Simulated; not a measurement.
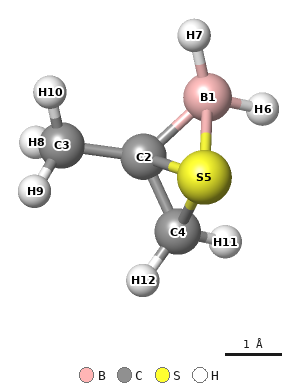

Starting structure of C3H7BS. A ball-and-stick model, seen face on.

The start comes from PBE-D4/def2-SVP.

Theory: RKS PBE0-D4/def2-TZVP.

The input:
```yaml
crystal:
  periodic: [false, false, false]
  atoms:
    - {symbol: B, position_ang: [-0.859315, 1.292873, -0.256144]}
    - {symbol: C, position_ang: [-0.048989, -0.002819, 0.116244]}
    - {symbol: C, position_ang: [1.197662, -0.136094, 0.939150]}
    - {symbol: C, position_ang: [-0.623985, -1.140861, -0.638380]}
    - {symbol: S, position_ang: [0.061785, 0.169184, -1.761199]}
    - {symbol: H, position_ang: [-2.066305, 1.213220, -0.412029]}
    - {symbol: H, position_ang: [-0.316904, 2.373445, -0.101172]}
    - {symbol: H, position_ang: [0.898701, -0.372020, 1.983691]}
    - {symbol: H, position_ang: [1.866798, -0.946729, 0.584264]}
    - {symbol: H, position_ang: [1.759903, 0.816623, 0.966815]}
    - {symbol: H, position_ang: [-1.722731, -1.224985, -0.711703]}
    - {symbol: H, position_ang: [-0.069822, -2.096937, -0.675437]}
basis:
  gaussian: {orbitals: def2-TZVP}
hamiltonian: {xc: pbe0, dispersion: d4}
relax: {f_tol: 0.005, max_steps: 150}
```

Question: Where does the relaxation end?

Answer: After 5 geometry steps the energy has fallen by 0.055 eV. The largest force component goes from 0.63 to 0.0037 eV/Å. H12 moves most after the best rigid fit: 0.037 Å. Largest moves by element: H 0.037 Å, S 0.028 Å, C 0.014 Å, B 0.010 Å. Near-neighbour distances that change, for instance: C4–S5 1.857 → 1.829 Å, C2–S5 1.889 → 1.861 Å, B1–H6 1.220 → 1.199 Å, C4–H11 1.104 → 1.085 Å.

Step by step:

```
step  E − E(0), eV  largest force component, eV/Å
   0        0.0000                         0.6259
   1       -0.0474                         0.3619
   2       -0.0544                         0.1049
   3       -0.0546                         0.0695
   4       -0.0549                         0.0080
   5       -0.0549                         0.0037
```

Final geometry:

```xyz
12

B    -0.8542    1.2860   -0.2508
C    -0.0533    0.0004    0.1152
C     1.1872   -0.1359    0.9303
C    -0.6185   -1.1305   -0.6319
S     0.0645    0.1580   -1.7352
H    -2.0379    1.2030   -0.4202
H    -0.3238    2.3486   -0.0913
H     0.8975   -0.3746    1.9592
H     1.8411   -0.9331    0.5682
H     1.7419    0.8023    0.9533
H    -1.6982   -1.2110   -0.7104
H    -0.0695   -2.0683   -0.6523
```

Time and hardware: the PBE0-D4/def2-TZVP relaxation behind this (12 atoms in its input) needed 28 s of wall time on 4 threads (processor not recorded). The program was a development build.
